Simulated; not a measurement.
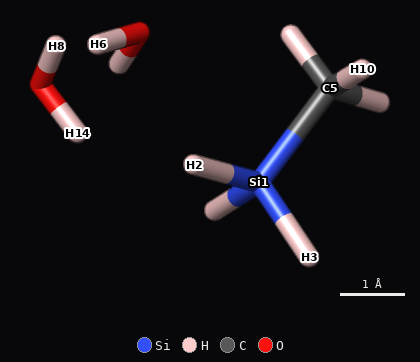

*The structure as given in the input (stick view, seen at a tilt; atoms are numbered from 1 in the order of the input).*

# CH10O2Si: nudged elastic band (part 1 of 2)

The run: nudged elastic band of CH10O2Si. Method and program: UKS B3LYP-D4/def2-SVP.

It belongs to a series of runs on one base structure; here: band between the two ends. Figures and captions count atoms from 1; the log counts them from 0 in places.

## Output
```
Engine: dft, aarch64-unknown-linux-gnu
Functional definition: B3LYP
  parameter a0 = 0.2
  parameter ax = 0.72
  parameter ac = 0.81
  exchange = (1 - a0 - ax)*slater_x + ax*b88_x + a0*exact_x
  correlation = (1 - ac)*vwn_rpa_c + ac*lyp_c
1168 factors; integrals over basis functions are off by at most 5.6e-4 eV
mean field evaluation 1: about -13154.9586 eV, gradient 5.4e1 eV
mean field evaluation 2: about -13144.2006 eV, gradient 7.4e1 eV
mean field evaluation 4: about -13166.1694 eV, gradient 2.6e0 eV
mean field evaluation 8: about -13166.2099 eV, gradient 8.4e-2 eV
mean field evaluation 16: about -13166.2099 eV, gradient 1.5e-5 eV
mean field -13166.20992680 eV, -483.8492904324 hartree, gradient 1.5e-5 eV, S^2 0.000000; 0 other end points of the search recorded, 0 dependent functions left out
the calculation of the forces begins
reference -13166.21019913 eV, -483.8493004402 hartree; 23, 23 occupied and 87, 87 virtual orbitals, 1168 factors
1170 factors; integrals over basis functions are off by at most 1.2e-3 eV
mean field -13166.65687924 eV, -483.8657156314 hartree, gradient 2.5e-5 eV, S^2 0.000000; 0 other end points of the search recorded, 0 dependent functions left out
[... from here on the field's lines of each further geometry are left out, up to the last ...]
NEB iter   1: max|band force component| = 1.780e1 eV/Å  barrier→ = 3.2724 eV  barrier← = 3.7494 eV  Δτ_max = 0.2000 Å  (185 SCF iters)
NEB iter   2: max|band force component| = 2.549e0 eV/Å  barrier→ = 1.5345 eV  barrier← = 2.0115 eV  Δτ_max = 0.2000 Å  (148 SCF iters)
NEB iter   3: max|band force component| = 2.339e0 eV/Å  barrier→ = 1.3950 eV  barrier← = 1.8721 eV  Δτ_max = 0.2000 Å  (147 SCF iters)
NEB iter   4: max|band force component| = 2.658e0 eV/Å  barrier→ = 1.2855 eV  barrier← = 1.7626 eV  Δτ_max = 0.1017 Å  (144 SCF iters)
NEB iter   5: max|band force component| = 1.098e0 eV/Å  barrier→ = 1.1615 eV  barrier← = 1.6385 eV  Δτ_max = 0.1985 Å  (140 SCF iters)
NEB iter   6: max|band force component| = 1.265e0 eV/Å  barrier→ = 0.8398 eV  barrier← = 1.3169 eV  Δτ_max = 0.0994 Å  (132 SCF iters)
NEB iter   7: max|band force component| = 1.147e0 eV/Å  barrier→ = 0.6493 eV  barrier← = 1.1263 eV  Δτ_max = 0.0994 Å  (135 SCF iters)
NEB iter   8: max|band force component| = 9.627e-1 eV/Å  barrier→ = 0.6084 eV  barrier← = 1.0854 eV  Δτ_max = 0.1005 Å  (131 SCF iters)
NEB iter   9: max|band force component| = 7.650e-1 eV/Å  barrier→ = 0.5543 eV  barrier← = 1.0313 eV  Δτ_max = 0.1002 Å  (136 SCF iters)
NEB iter  10: max|band force component| = 4.006e-1 eV/Å  barrier→ = 0.4813 eV  barrier← = 0.9583 eV  CI = image 2  Δτ_max = 0.1955 Å  (131 SCF iters)
NEB iter  11: max|band force component| = 1.144e0 eV/Å  barrier→ = 0.7677 eV  barrier← = 1.2447 eV  CI = image 2  Δτ_max = 0.1024 Å  (136 SCF iters)
NEB iter  12: max|band force component| = 1.074e0 eV/Å  barrier→ = 0.8773 eV  barrier← = 1.3543 eV  CI = image 2  Δτ_max = 0.2000 Å  (133 SCF iters)
NEB iter  13: max|band force component| = 1.196e0 eV/Å  barrier→ = 1.2857 eV  barrier← = 1.7627 eV  CI = image 2  Δτ_max = 0.1938 Å  (141 SCF iters)
NEB iter  14: max|band force component| = 1.135e0 eV/Å  barrier→ = 1.3199 eV  barrier← = 1.7969 eV  CI = image 2  Δτ_max = 0.1889 Å  (136 SCF iters)
NEB iter  15: max|band force component| = 8.013e-1 eV/Å  barrier→ = 1.3752 eV  barrier← = 1.8522 eV  CI = image 2  Δτ_max = 0.1969 Å  (136 SCF iters)
NEB iter  16: max|band force component| = 5.893e-1 eV/Å  barrier→ = 1.3828 eV  barrier← = 1.8598 eV  CI = image 2  Δτ_max = 0.0933 Å  (134 SCF iters)
NEB iter  17: max|band force component| = 3.316e-1 eV/Å  barrier→ = 1.3513 eV  barrier← = 1.8283 eV  CI = image 2  Δτ_max = 0.0710 Å  (130 SCF iters)
NEB iter  18: max|band force component| = 4.137e-1 eV/Å  barrier→ = 1.3276 eV  barrier← = 1.8047 eV  CI = image 2  Δτ_max = 0.0360 Å  (130 SCF iters)
NEB iter  19: max|band force component| = 4.702e-1 eV/Å  barrier→ = 1.3237 eV  barrier← = 1.8007 eV  CI = image 2  Δτ_max = 0.0360 Å  (130 SCF iters)
NEB iter  20: max|band force component| = 4.189e-1 eV/Å  barrier→ = 1.3213 eV  barrier← = 1.7983 eV  CI = image 2  Δτ_max = 0.0489 Å  (130 SCF iters)
NEB iter  21: max|band force component| = 2.936e-1 eV/Å  barrier→ = 1.3151 eV  barrier← = 1.7921 eV  CI = image 2  Δτ_max = 0.0348 Å  (127 SCF iters)
NEB iter  22: max|band force component| = 1.861e-1 eV/Å  barrier→ = 1.3123 eV  barrier← = 1.7893 eV  CI = image 2  Δτ_max = 0.0351 Å  (126 SCF iters)
NEB iter  23: max|band force component| = 1.006e-1 eV/Å  barrier→ = 1.3116 eV  barrier← = 1.7886 eV  CI = image 2  Δτ_max = 0.0358 Å  (126 SCF iters)
NEB iter  24: max|band force component| = 6.164e-2 eV/Å  barrier→ = 1.3106 eV  barrier← = 1.7876 eV  CI = image 2  Δτ_max = 0.0232 Å  (126 SCF iters)
NEB iter  25: max|band force component| = 5.318e-2 eV/Å  barrier→ = 1.3102 eV  barrier← = 1.7872 eV  CI = image 2  Δτ_max = 0.0139 Å  (124 SCF iters)
NEB iter  26: max|band force component| = 5.539e-2 eV/Å  barrier→ = 1.3095 eV  barrier← = 1.7866 eV  CI = image 2  Δτ_max = 0.0069 Å  (117 SCF iters)
NEB iter  27: max|band force component| = 4.574e-2 eV/Å  barrier→ = 1.3095 eV  barrier← = 1.7865 eV  CI = image 2  Δτ_max = 0.0138 Å  (116 SCF iters)
the calculation of the forces begins
reference -13166.64725093 eV, -483.8653617978 hartree; 23, 23 occupied and 87, 87 virtual orbitals, 1171 factors
1171 factors; integrals over basis functions are off by at most 1.1e-3 eV
mean field evaluation 928: about -13164.8406 eV, gradient 3.7e-1 eV
mean field -13164.84948448 eV, -483.7992950992 hartree, gradient 2.4e-5 eV, S^2 0.000000; 1 other end points of the search recorded, 0 dependent functions left out
the calculation of the forces begins
reference -13164.84974893 eV, -483.7993048174 hartree; 23, 23 occupied and 87, 87 virtual orbitals, 1171 factors
NEB iter  28: max|band force component| = 3.172e-2 eV/Å  barrier→ = 1.3095 eV  barrier← = 1.7865 eV  CI = image 2  Δτ_max = 0.0000 Å  (165 SCF iters)
```

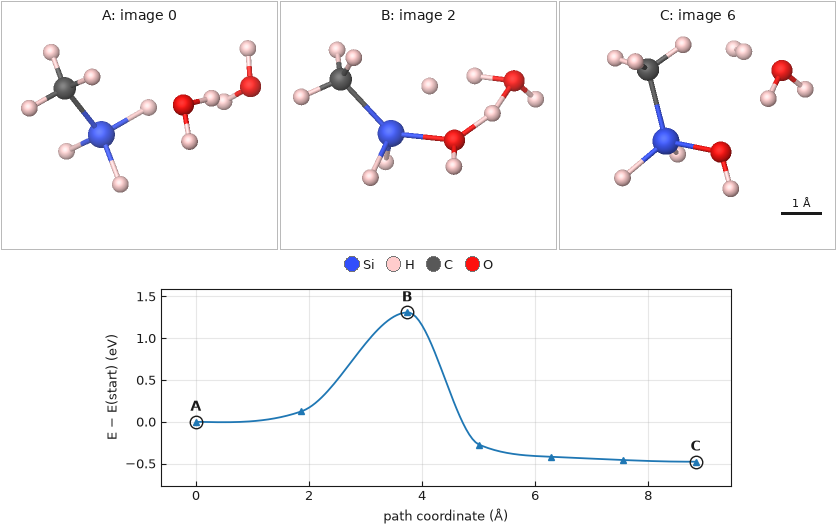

*Images of the last band (counted from 0; ball-and-stick, seen at a tilt) above the energy along the path; the line is a cubic interpolation that uses the forces.*

The highest image is number 2, 1.310 eV above the start and 1.787 eV above the end (the climbing image); the end lies 0.477 eV below the start. The path is 8.84 Å long. The band converged in 28 iterations.

```
Total energy: -13165.20717770 eV, -483.8124400824 hartree
Atom 0 at    -0.556903    -0.234840    -0.682024 Å, force     0.011988    -0.021131    -0.020554 eV/Å
Atom 1 at     0.944774    -0.713582     0.068197 Å, force     0.004079    -0.005702    -0.003797 eV/Å
Atom 2 at    -0.674969    -1.642464    -1.181201 Å, force    -0.000412     0.004297    -0.004897 eV/Å
Atom 3 at    -1.986722     0.251662    -0.971446 Å, force     0.000308    -0.001037     0.000527 eV/Å
Atom 4 at     0.411429     0.992715    -1.749848 Å, force     0.002038     0.013159     0.019255 eV/Å
Atom 5 at    -0.115343    -0.192751     1.922214 Å, force    -0.025716     0.003903    -0.017607 eV/Å
Atom 6 at    -0.951201     0.081739     1.080033 Å, force    -0.011214     0.010737     0.004764 eV/Å
Atom 7 at     1.174796    -0.699387     1.223342 Å, force    -0.013297     0.008365     0.013748 eV/Å
Atom 8 at     0.944912    -0.578018     2.297161 Å, force     0.033908    -0.006305    -0.009788 eV/Å
Atom 9 at     1.405988     0.611493    -2.027621 Å, force    -0.000067    -0.002624    -0.000595 eV/Å
Atom 10 at     0.559591     1.926381    -1.179077 Å, force    -0.001020    -0.006867    -0.003400 eV/Å
Atom 11 at    -0.158284     1.249176    -2.658127 Å, force    -0.000648    -0.001558    -0.001351 eV/Å
Atom 12 at    -1.840250     0.432200     1.230005 Å, force     0.004831     0.001388     0.020366 eV/Å
Atom 13 at     0.842286    -1.484521     2.628492 Å, force    -0.004781     0.003375     0.003329 eV/Å
Dipole moment:    -0.091893    -0.134626     0.678772 e Å
this run last wrote the band of iteration 28 to [file]; this run last wrote the band within `neb.f_tol` of iteration 27 to [file]
```

## The last band as extended XYZ (Å, eV, eV/Å)
```
14
Properties=species:S:1:pos:R:3:forces:R:3 image=0 energy=-13166.51644
Si   -0.3775   -0.7145   -1.2003    0.0028   0.0007  -0.0059
H     0.4899   -1.3021   -0.1285    0.0019   0.0018   0.0020
H    -0.3369   -1.6946   -2.3314   -0.0008   0.0027   0.0023
H    -1.7821   -0.6776   -0.7012    0.0022  -0.0005   0.0037
C     0.2564    0.9662   -1.7466   -0.0037   0.0022   0.0072
H    -0.1668    0.5099    1.9245    0.0043   0.0027   0.0009
O    -0.5730    1.2016    1.3642    0.0059  -0.0015  -0.0036
H     1.6275   -0.7718    2.5493   -0.0279  -0.0088   0.0016
O     0.6844   -0.9925    2.5698    0.0198  -0.0043  -0.0204
H     1.2937    0.8972   -2.1112    0.0004  -0.0002  -0.0038
H     0.2154    1.6453   -0.8829   -0.0015  -0.0050  -0.0009
H    -0.3656    1.3735   -2.5598    0.0008  -0.0013  -0.0002
H    -1.5216    1.0732    1.4930   -0.0082   0.0011   0.0002
H     0.5563   -1.5140    1.7611    0.0038   0.0104   0.0168
14
Properties=species:S:1:pos:R:3:forces:R:3 image=1 energy=-13166.39108
Si   -0.4592   -0.5245   -1.0864    0.0162  -0.0526  -0.0738
H     0.3199   -1.1025    0.0491   -0.1142  -0.0739  -0.0050
H    -0.4653   -1.6249   -2.0980    0.0371   0.0007  -0.1688
H    -1.8907   -0.2707   -0.7639    0.0146  -0.0987   0.0400
C     0.4103    0.9916   -1.7770   -0.0025  -0.0001  -0.0038
H    -0.3067    0.3473    1.9512   -0.0277   0.0995   0.0066
O    -0.8799    0.9163    1.3973    0.0116   0.1512   0.0597
H     1.3669   -0.7727    1.5358    0.0379  -0.0123   0.0521
O     1.0757   -0.7236    2.4601    0.0273  -0.0199   0.0316
H     1.4461    0.7418   -2.0583    0.0033   0.0243  -0.0072
H     0.4275    1.7983   -1.0293   -0.0272  -0.0252   0.0268
H    -0.1075    1.3561   -2.6783    0.0045   0.0182  -0.0032
H    -1.7505    0.5004    1.4373    0.0161   0.0127   0.0398
H     0.8136   -1.6331    2.6605    0.0030  -0.0238   0.0052
14
Properties=species:S:1:pos:R:3:forces:R:3 image=2 energy=-13165.20691
Si   -0.5569   -0.2348   -0.6820    0.0120  -0.0211  -0.0206
H     0.9448   -0.7136    0.0682    0.0041  -0.0057  -0.0038
H    -0.6750   -1.6425   -1.1812   -0.0004   0.0043  -0.0049
H    -1.9867    0.2517   -0.9714    0.0003  -0.0010   0.0005
C     0.4114    0.9927   -1.7498    0.0020   0.0132   0.0193
H    -0.1153   -0.1928    1.9222   -0.0257   0.0039  -0.0176
O    -0.9512    0.0817    1.0800   -0.0112   0.0107   0.0048
H     1.1748   -0.6994    1.2233   -0.0133   0.0084   0.0137
O     0.9449   -0.5780    2.2972    0.0339  -0.0063  -0.0098
H     1.4060    0.6115   -2.0276   -0.0001  -0.0026  -0.0006
H     0.5596    1.9264   -1.1791   -0.0010  -0.0069  -0.0034
H    -0.1583    1.2492   -2.6581   -0.0006  -0.0016  -0.0014
H    -1.8402    0.4322    1.2300    0.0048   0.0014   0.0204
H     0.8423   -1.4845    2.6285   -0.0048   0.0034   0.0033
14
Properties=species:S:1:pos:R:3:forces:R:3 image=3 energy=-13166.79048
Si   -0.9274   -0.0903   -0.8196   -0.1068   0.0469  -0.0376
H     1.5367   -0.9449    0.0662    0.1715  -0.0705  -0.0056
H    -0.6948   -1.5378   -1.0836   -0.0031   0.0318   0.0243
H    -2.2951    0.2655   -1.2967   -0.0911   0.0026  -0.0928
C     0.3282    0.9893   -1.7066   -0.0305   0.0008   0.0137
H     0.1356   -0.2136    2.1682    0.0716  -0.0152   0.0662
O    -0.9951    0.1853    0.8543   -0.0189   0.0165  -0.0688
H     1.4855   -0.8131    0.8188    0.0940  -0.0302  -0.1211
O     0.8418   -0.5318    2.7654   -0.0164   0.0179   0.1400
H     1.3097    0.5086   -1.8341   -0.0299  -0.0198   0.0579
H     0.4821    1.9366   -1.1655   -0.0280   0.0066   0.0123
H    -0.0664    1.2327   -2.7074    0.0230   0.0037  -0.0083
H    -1.8488    0.5021    1.1724   -0.0012   0.0135  -0.0131
H     0.7083   -1.4890    2.7683   -0.0343  -0.0047   0.0329
```

Timing: the B3LYP-D4/def2-SVP path search behind this (14 atoms in its input) needed 7.6 min of wall time on 4 threads of Arm Neoverse N1, with a peak memory of 0.34 GiB. Command: `dft run input.yaml --threads 4 --pin off --max-ram 5120MiB --backend cpu --events-out ev --progress --plain --runs-dir out`. The host was shared, and the program was a development build.
